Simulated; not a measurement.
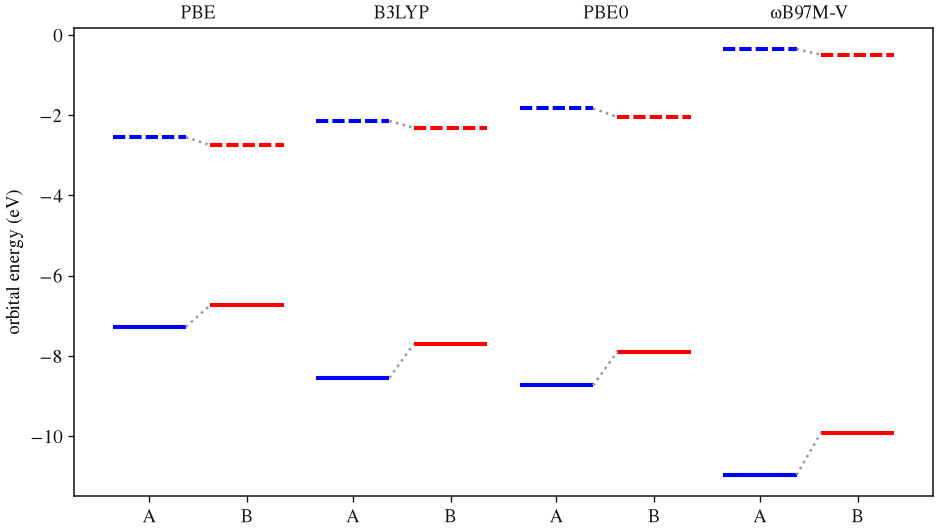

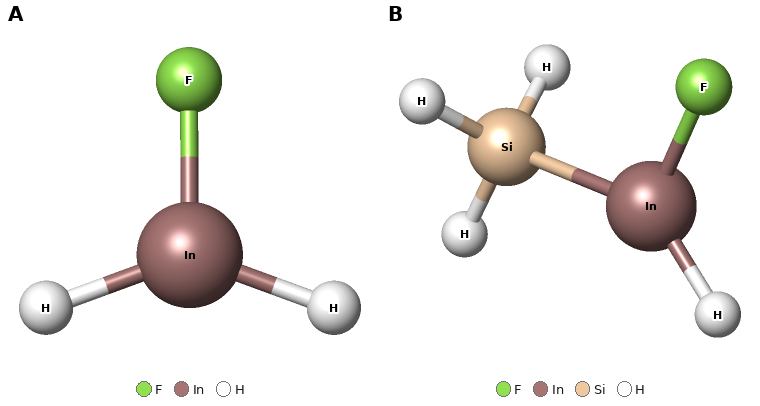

One change: A, InH₂F (SMILES [F][InH2]), becomes B, InSiH₄F (SMILES [F][InH][SiH3]). H on In is replaced by SiH₃. HOMO (solid) and LUMO (dashed) computed in def2-TZVPP at PBE0-D4/def2-TZVP geometries, both minima by their frequencies, gas phase.

> What does the change do to HOMO and LUMO?

PBE: the HOMO rises by 0.54 eV, the LUMO falls by 0.20 eV, and the separation goes from 4.73 to 3.99 eV. B3LYP: the HOMO rises by 0.85 eV, the LUMO falls by 0.17 eV, and the separation goes from 6.40 to 5.39 eV. PBE0: the HOMO rises by 0.84 eV, the LUMO falls by 0.22 eV, and the separation goes from 6.91 to 5.84 eV. ωB97M-V: the HOMO rises by 1.06 eV, the LUMO falls by 0.14 eV, and the separation goes from 10.61 to 9.42 eV.

> Do the functionals agree on the effect?

They agree on the direction for both levels; the HOMO shift lies between 0.54 and 1.06 eV and the LUMO shift between −0.22 and −0.14 eV, while the separations themselves differ by up to 5.9 eV between functionals.

Note: core potentials past krypton; spin-orbit coupling is left out, and with In it can shift these values.
